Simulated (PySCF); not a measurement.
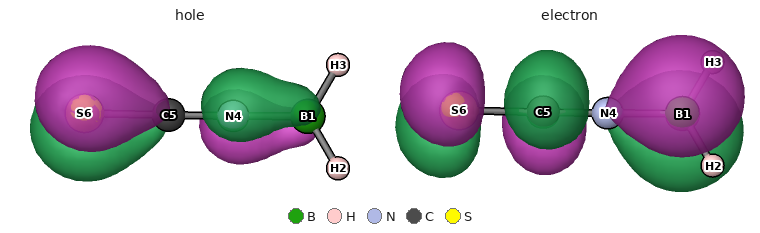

Figure. BH2(NCS) (CH2BNS). Leading natural transition orbital pair of S₂ (TDA singlet states); the surfaces enclose about 78 % of each orbital's density.

Level of theory: PBE0/6-31+G* (PySCF), at a geometry from GFN2-xTB. No frequency check shows the geometry to be a minimum. GFN2-xTB bond lengths at metals and heavier atoms can be off by up to 0.1 Å and shapes distorted, which carries into these values.

Coordinates in Å:

```
B1      -2.4988    0.0005   -0.0140
H2      -3.0524   -1.0311   -0.0259
H3      -3.0529    1.0298   -0.0258
N4      -1.1194    0.0008    0.0208
C5       0.0722   -0.0022    0.0140
S6       1.6251    0.0004   -0.0067
```

> Give its energy and the atoms that hole and electron lie on.

5.01 eV (247 nm), f = 0.088; the leading pair carries 70 %; hole on S6 (60 %), N4 (20 %) and C5 (10 %), electron on C5 (27 %), B1 (26 %) and S6 (26 %) (shares are of the whole state, not of the leading pair alone); their centroids lie 1.1 Å apart. In canonical orbitals it is mainly HOMO−1 → LUMO (69 %). The HOMO–LUMO gap is 5.06 eV.

Cost: the PySCF run behind this (6 atoms in its input) took 35 s of wall time on one thread of Intel Xeon Platinum 8488C (Sapphire Rapids). The host was shared with other jobs.
